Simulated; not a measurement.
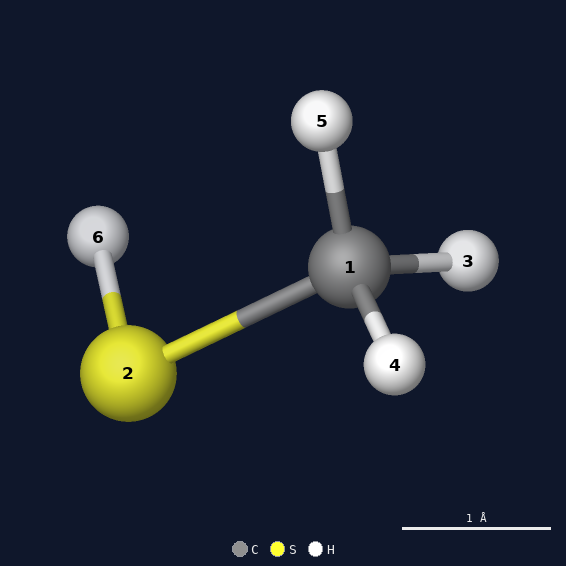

Computed geometry: PBE0-D4/def2-TZVP optimisation. No frequency run is at hand to confirm it as a minimum.

**Describe the coordination of atom 1.**

C1 has 4 neighbours (S2 at 1.81, H3 at 1.09, H4 at 1.09, H5 at 1.09 Å); the arrangement is tetrahedral.

**Describe the coordination of atom 2.**

S2 has 2 neighbours (C1 at 1.81, H6 at 1.34 Å); the arrangement is bent.

Timing: the PBE0-D4/def2-TZVP relaxation behind this (6 atoms in its input) took 10 s on one NVIDIA H100 GPU, with 6 threads (processor not recorded). The GPU was shared with other jobs. The program was a development build.
